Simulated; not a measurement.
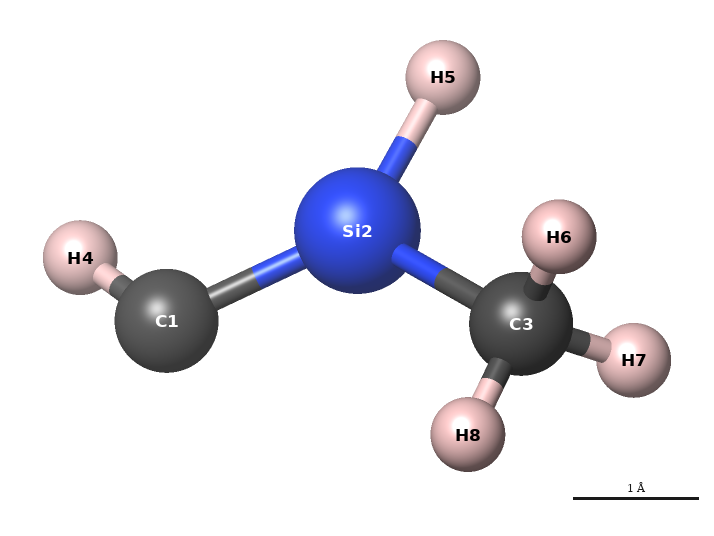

The view is orthographic, and the bar gives the scale. The species has charge −1 and is a spin singlet. The computed structure is the end point of a PBE0-D4/def2-TZVPD optimisation. No frequency run is at hand to confirm it as a minimum.

Reconstruct the coordinates (Å) as seen: x to the right, y up, z towards the viewer, origin at the mean of the atomic positions.

```xyz
8
C2H5Si
C   -1.90  -0.33  -0.62
Si  -0.37   0.40  -0.46
C    0.94  -0.35   0.69
H   -2.60   0.18  -1.31
H    0.32   1.63  -1.06
H    1.25   0.35   1.47
H    1.85  -0.64   0.14
H    0.52  -1.24   1.16
```

Timing: the PBE0-D4/def2-TZVPD run behind this (8 atoms in its input) took 25 s of wall time on 2 threads of Arm Neoverse V2. The host was shared, so the time is rough. The program was a development build.
